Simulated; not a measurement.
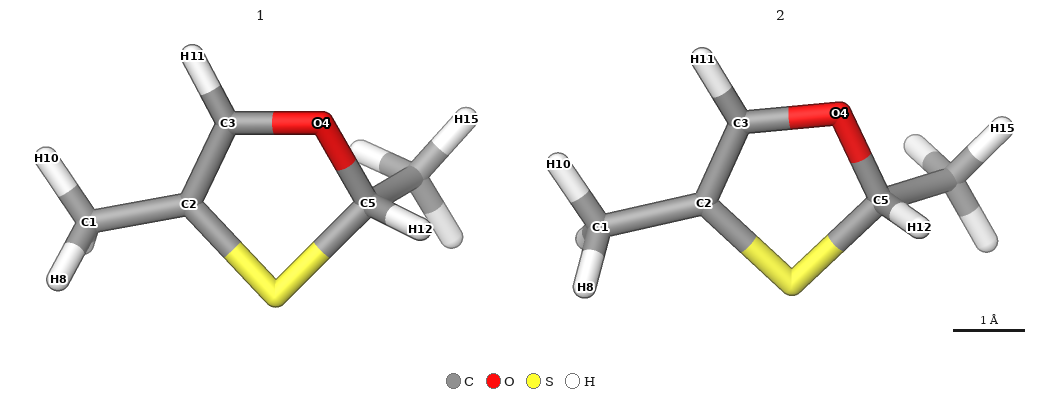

Two geometries of C$_{5}$H$_{8}$OS, drawn at one scale. One is the start of a relaxation, the other its converged end. A stick model, seen at a tilt.

All numbers below come from an electronic-structure code, RKS PBE-D4/6-31G*. Set-up: no spin polarisation; force threshold 0.015 eV/Å; at most 40 steps.

> Which one is relaxed?

Structure 1 is the relaxed one. The run was meant to prepare an end point of a later path (torsion) calculation, from a guessed geometry; whether the relaxed structure still is that end point isn't judged here. An H atom moves most after the best rigid fit: 0.52 Å. Largest moves by element: H 0.52 Å, S 0.45 Å, O 0.30 Å, C 0.24 Å. Near-neighbour distances that change, for instance: C–S 1.806 → 1.871 Å, C–S 1.732 → 1.791 Å, C–H 1.060 → 1.106 Å, C–O 1.424 → 1.379 Å. Bond angles that change, for instance: C–C–H 105.6° → 111.8°, H–C–H 113.8° → 107.9°, H–C–H 112.5° → 107.1°. Among other motions, torsion angles change about C–O by about 20°, C–S by about 20°. The energy falls by 9.18 kcal/mol in 11 geometry steps. The largest force component goes from 2.4 to 0.0077 eV/Å. The run took 28 s on 2 threads of Intel(R) Xeon(R) Platinum 8488C (Sapphire Rapids) (shared host), peak memory 0.19 GiB.
